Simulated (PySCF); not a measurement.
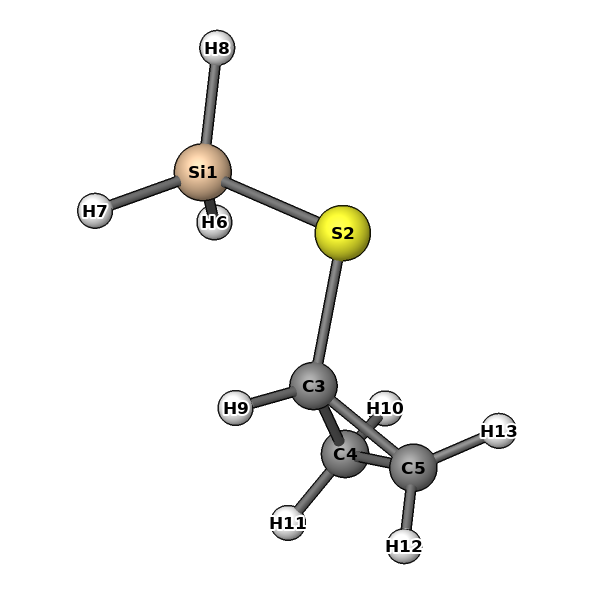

The questions are on isotropic NMR shieldings of the H atoms. The geometry was computed by an optimisation with GFN2-xTB. No frequency run is at hand to confirm it as a minimum. Properties computed with GIAO PBE0/pcSseg-1 NMR shielding, non-relativistic, gas phase (PySCF 2.14.0).

Which H atom is the most shielded (lowest chemical shift)?

H10 (31.33 ppm).

Which H atom is the least shielded (highest chemical shift)?

H6 (27.10 ppm).

How wide is the range of H shifts?

4.23 ppm.

List the isotropic NMR shieldings of the H atoms.

| atom | σ (ppm) |
| --- | --- |
| H6 | 27.10 |
| H7 | 27.14 |
| H8 | 27.28 |
| H9 | 29.98 |
| H10 | 31.33 |
| H11 | 30.91 |
| H12 | 30.83 |
| H13 | 31.04 |

The geometry is semi-empirical. Around Si such bond lengths and angles can be off by a tenth of an ångström or more and by several degrees, and values that hang on the shape move with them.

Timing: the PBE0/pcSseg-1 NMR shielding run behind this (13 atoms in its input) took 12 s of wall time on one thread (processor not recorded).
